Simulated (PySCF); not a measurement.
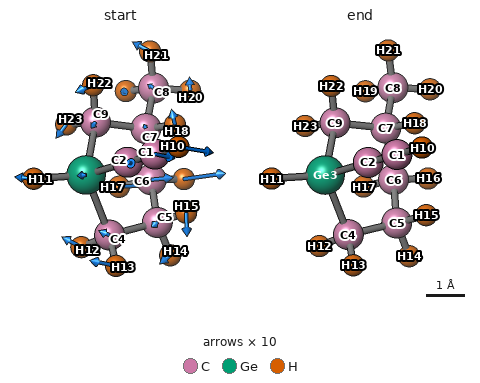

The structure of C8H14Ge before (left) and after (right) a relaxation, at one scale. The blue arrows give the displacements, magnified 10 times.

Style: ball-and-stick. Shown from a free direction.

The start comes from GFN2-xTB.

These are results of PySCF 2.14.0, density-fitted response routines, PBE0-D3(BJ)/def2-SVP geometry optimisation, gas phase, not measurements. 

Describe what moved and what it gained.

The largest move after the best rigid fit is that of H16, 0.15 Å. Largest moves by element: H 0.15 Å, C 0.08 Å, Ge 0.03 Å. Some distances before and after: Ge3–C4 1.978 → 1.954 Å, Ge3–H11 1.515 → 1.539 Å, C1–H10 1.053 → 1.076 Å, C1–C2 1.203 → 1.217 Å. Among the angles between lasting bonds that change: C2–Ge3–H11 106.4° → 108.4°. The energy falls by 2.26 kcal/mol in 8 geometry steps.

The PBE0-D3(BJ)/def2-SVP geometry optimisation behind this (23 atoms in its input) took 12 min (wall time) on one thread (processor not recorded).
